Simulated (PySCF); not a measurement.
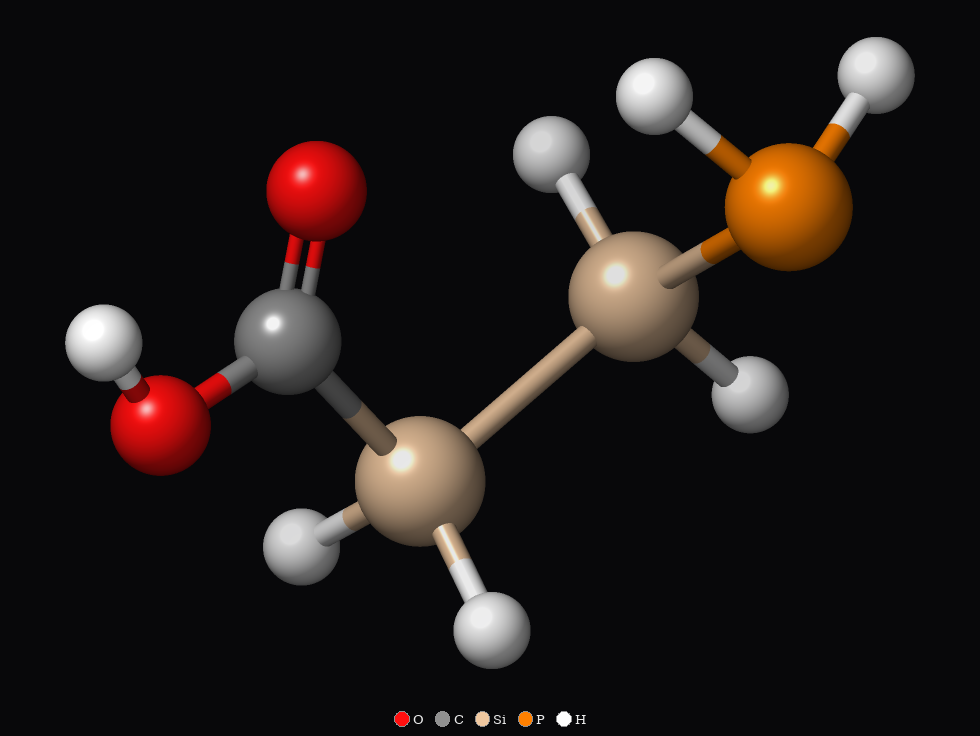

(Drawn from a calculation with PySCF.)

The picture shows a molecular structure as a ball-and-stick model. Double and triple bonds are drawn as two and three sticks.

What does the picture show?

It has 13 atoms: 1 carbon, 7 hydrogen, 2 oxygen, 1 phosphorus and 2 silicon (CH7O2PSi2). Its SMILES string is `O=C(O)[SiH2][SiH2]P`. It has no ring. Among its groups: carboxylic acid, Si–H bond. This geometry has C1 symmetry. Coordination: 1 C trigonal planar; 1 O bent; 2 Si tetrahedral; 1 P trigonal pyramidal.

Timing: the PBE0-D3(BJ)/def2-SVP geometry optimisation behind this took 2.1 min of wall time on one thread of Arm Neoverse V2. Shared host.
